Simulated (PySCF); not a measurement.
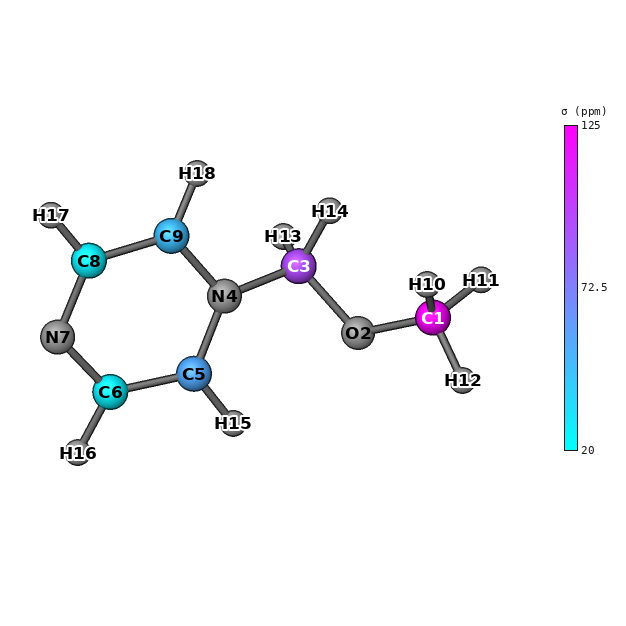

Atoms are coloured by their isotropic NMR shieldings (C only, the others grey). The species has charge +1 and is a spin singlet. Geometry: a frame of a GFN2-xTB molecular-dynamics simulation, not a minimum. Level of theory: GIAO PBE0/pcSseg-1 NMR shielding, non-relativistic, gas phase (PySCF 2.14.0).

Which C atom is the most shielded (lowest chemical shift)?

C1 (123.5 ppm).

Which C atom is the least shielded (highest chemical shift)?

C6 (25.0 ppm).

How wide is the range of C shifts?

98.5 ppm.

Give the isotropic NMR shieldings of the C atoms atom by atom.

| atom | σ (ppm) |
| --- | --- |
| C1 | 123.5 |
| C3 | 93.5 |
| C5 | 54.8 |
| C6 | 25.0 |
| C8 | 25.4 |
| C9 | 46.3 |

The PBE0/pcSseg-1 NMR shielding run behind this (18 atoms in its input) took 23 s of wall time on one thread (processor not recorded).
